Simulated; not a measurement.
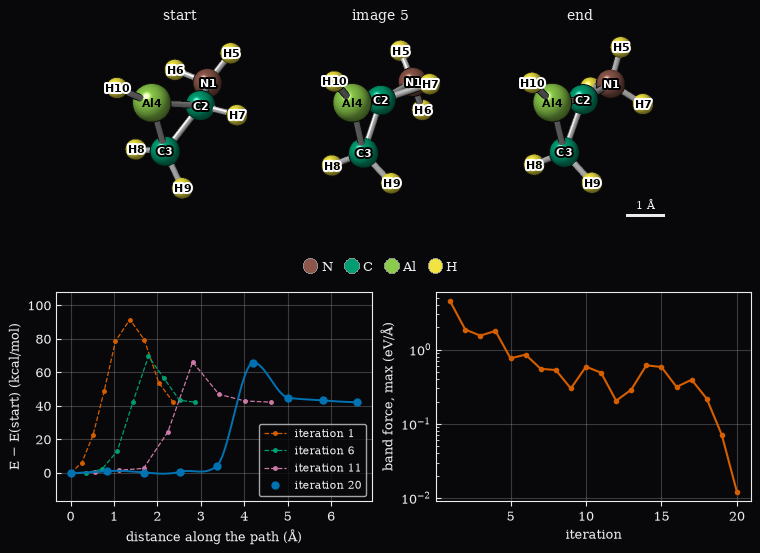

NEB run on C₂H₆AlN. Images are numbered from 0 (start) to 8 (end). The plot follows the band through its iterations. The picture is a ball-and-stick view, seen from a free direction.

Computed with an electronic-structure code, UKS B3LYP-D4/def2-SVP. Set-up: 7 movable images; climbing image; force threshold 0.05 eV/Å; iteration limit 60; starting path through a guess of the saddle point.

Q: Did the band converge, and can the barrier be trusted?

A: The run is converged, with reservations. The band converged in 20 iterations. The largest component of the band force went from 4.5 to 0.012 eV/Å. The climbing image converged on the top of the path. Its vibrational analysis gives one imaginary mode (1513i cm⁻¹), as a transition state must have. The first iteration put the highest image at 91.6 kcal/mol. The energy climbs by 65.9 kcal/mol to image 5 and then falls by 23.6 kcal/mol, so the end point sits at +42.3 kcal/mol.

Wall time of the runs: B3LYP-D4/def2-SVP vibrational analysis, 67 s; B3LYP-D4/def2-SVP path search (10 atoms), 3.9 min. They ran on 2 threads of Intel Xeon 6975P-C (Granite Rapids). The times give a sense of scale, and aren't a controlled comparison. The hosts were shared, and the program was a development build.
